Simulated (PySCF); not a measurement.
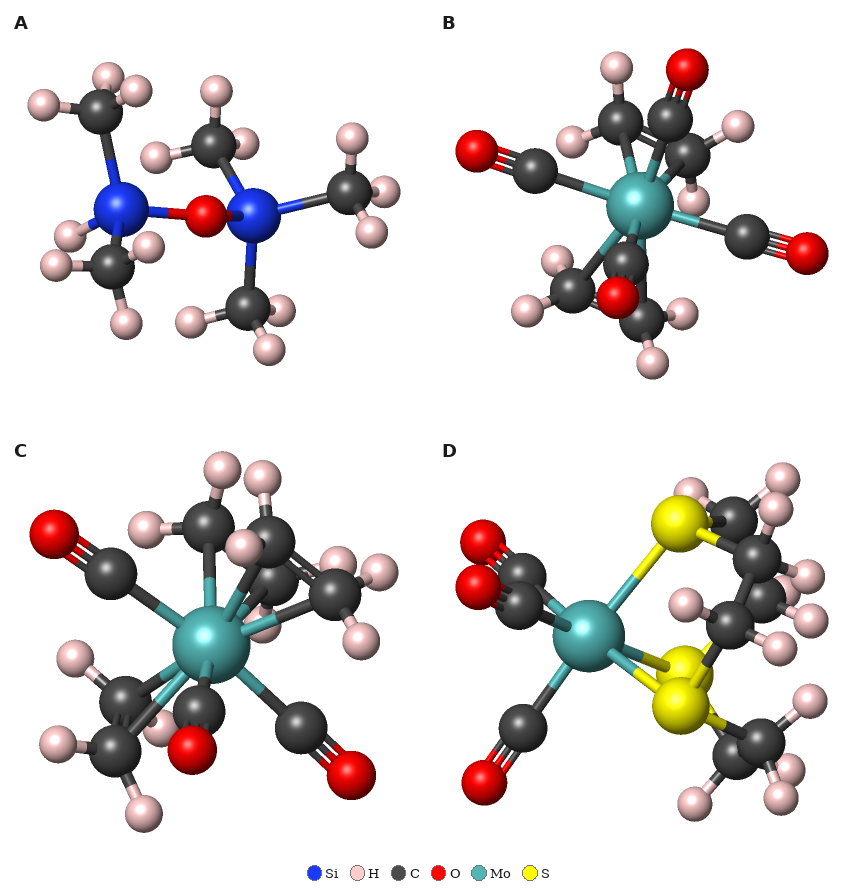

Simulated data, not a measurement (program: PySCF).

The species is neutral and a spin singlet.

### Which panel belongs to which SMILES?
(1) [O+]#[C-]->[Mo]12(<-[C-]#[O+])(<-[C-]#[O+])(<-[C-]#[O+])(<-[CH2]=[CH2]->1)<-[CH2]=[CH2]->2
(2) C[SiH](C)O[Si](C)(C)C
(3) [O+]#[C-]->[Mo]12(<-[C-]#[O+])(<-[C-]#[O+])<-[S]3CC[S]->1CC[S]->2CC3
(4) [O+]#[C-]->[Mo]123(<-[C-]#[O+])(<-[C-]#[O+])(<-[CH2]=[CH2]->1)(<-[CH2]=[CH2]->2)<-[CH2]=[CH2]->3

A is (2), B is (1), C is (4), D is (3).

Timing: 4 timed runs behind this (inputs of 21 to 28 atoms) took 2.2 to 18 min of wall time each, on 2 threads of AMD EPYC 9R45 or Intel Xeon 6975P-C. The hosts were shared, so the times are rough.
